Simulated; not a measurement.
# CsBr (SMILES [Br][Cs]): HF/def2-TZVPP (core potential)

What is the vertical singlet–triplet gap of CsBr at HF/def2-TZVPP (core potential)? 

The results are computed with an electronic-structure code.

7 further runs of the same task are left out: 7 that didn't finish.

## 1. The system as given

CsBr: 2 atoms, total charge 0, spin state singlet. SMILES: `[Br][Cs]`. The bond length is the measured one.

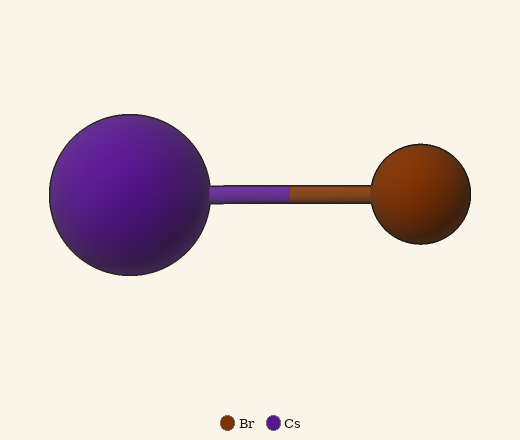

The structure, seen from a chosen angle (bromine brown, caesium purple).

## 2. The energy at HF/def2-TZVPP (core potential)

input.yaml reads:

```yaml
crystal:
  periodic: [false, false, false]
  atoms:
    - {symbol: Br, position_ang: [0.000000, 0.000000, 0.000000]}
    - {symbol: Cs, position_ang: [0.000000, 0.000000, 3.072251]}
basis:
  gaussian:
    orbitals: def2-TZVPP
accuracy: high
hamiltonian:
  xc: hf
output: {orbitals: {seedname: orbitals}}
```

Started as:

```sh
dft run input.yaml --threads 1 --pin off --max-ram 3480MiB --events-out events.jsonl --progress --plain --runs-dir runs
```

The program printed:

```text
Warning: RAYON_NUM_THREADS=1 ignored (pool sized by the plan → 1); use --threads N
Functional definition: HF
  name "HF"
  exchange = exact_x
  correlation = 0
1053 factors; integrals over basis functions are off by at most 4.5e-9 eV
mean field evaluation 1: about -70540.8113 eV, gradient 1.6e1 eV
mean field evaluation 2: about -70540.9009 eV, gradient 1.7e1 eV
mean field evaluation 4: about -70541.8946 eV, gradient 1.1e0 eV
mean field evaluation 8: about -70541.9051 eV, gradient 2.1e-5 eV
mean field evaluation 16: about -70541.9051 eV, gradient 9.4e-9 eV
mean field -70541.90509662 eV, -2592.3671972801 hartree, gradient 1.2e-8 eV, S^2 0.000000; 0 other end points of the search recorded, 0 dependent functions left out
reference -70541.90509662 eV, -2592.3671972801 hartree; 22, 22 occupied and 62, 62 virtual orbitals, 1053 factors
Total energy: -70541.90509662 eV, -2592.3671972801 hartree
```

It took 1.3 s on 1 thread of Arm Neoverse V1, shared host; peak memory 0.15 GiB.

## 3. The triplet

job.yaml reads:

```yaml
crystal:
  periodic: [false, false, false]
  atoms:
    - {symbol: Br, position_ang: [0.000000, 0.000000, 0.000000]}
    - {symbol: Cs, position_ang: [0.000000, 0.000000, 3.072251]}
basis:
  gaussian:
    orbitals: def2-TZVPP
magnetization:
  spin_polarized: true
  initial_magnetization: 2
hamiltonian:
  xc: hf
accuracy: high
output:
  orbitals: {seedname: orbitals}
```

Started as:

```sh
dft run job.yaml --threads 1 --pin off --max-ram 3480MiB --events-out events.jsonl --progress --plain --runs-dir runs
```

The program printed, cut to the lines that bear on the results:

```text
Warning: RAYON_NUM_THREADS=1 ignored (pool sized by the plan → 1); use --threads N
[... 2 set-up lines as earlier in the session ...]
[...]
1053 factors; integrals over basis functions are off by at most 4.5e-9 eV
[...]
mean field -70538.10809621 eV, -2592.2276600887 hartree, gradient 1.6e-8 eV, S^2 2.009056; 4 other end points of the search recorded, 0 dependent functions left out
reference -70538.10809621 eV, -2592.2276600887 hartree; 23, 21 occupied and 61, 63 virtual orbitals, 1053 factors
Total energy: -70538.10809621 eV, -2592.2276600887 hartree
```

Wall time 12 s (1 thread of Arm Neoverse V1, shared host); peak memory 0.21 GiB.

## 4. Summary of results

Level: HF/def2-TZVPP (core potential).

```
                                        quantity           value
                           singlet: total energy  -2592.36720 Eh
                            singlet: HOMO energy        -8.41 eV
                            singlet: LUMO energy        -0.21 eV
                          singlet: HOMO–LUMO gap         8.20 eV
                           triplet: total energy  -2592.22766 Eh
     triplet: HOMO energy (highest over α and β)        -3.26 eV
      triplet: LUMO energy (lowest over α and β)        -2.40 eV
                                   triplet: ⟨S²⟩           2.009
vertical energy of the triplet above the singlet        3.797 eV
```

At this shape the triplet lies 3.80 eV (366 kJ/mol) above the singlet.
